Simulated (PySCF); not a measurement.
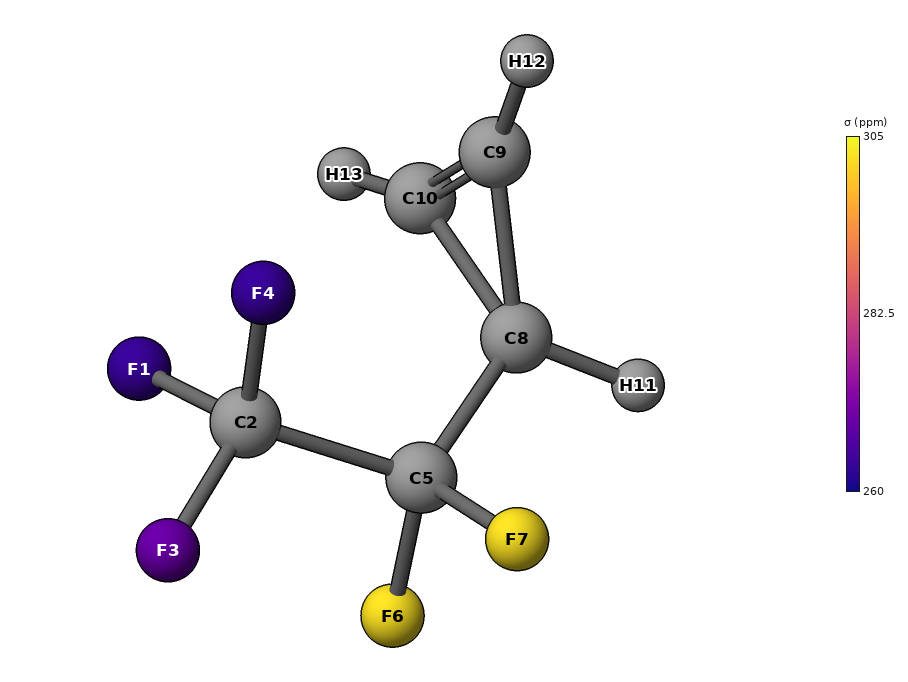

Atoms are coloured by their isotropic NMR shieldings (F only, the others grey). Geometry: an end point of a reaction path computed with GFN2-xTB. Level of theory: GIAO PBE0/pcSseg-1 NMR shielding, non-relativistic, gas phase (PySCF 2.14.0).

List the isotropic NMR shieldings of the F atoms.

| atom | σ (ppm) |
| --- | --- |
| F1 | 263.8 |
| F3 | 269.0 |
| F4 | 263.8 |
| F6 | 302.3 |
| F7 | 302.2 |

The PBE0/pcSseg-1 NMR shielding run behind this (13 atoms in its input) took 22 s of wall time on one thread of Arm Neoverse V1, with a peak memory of 0.82 GiB. The host was shared, so the time is rough.
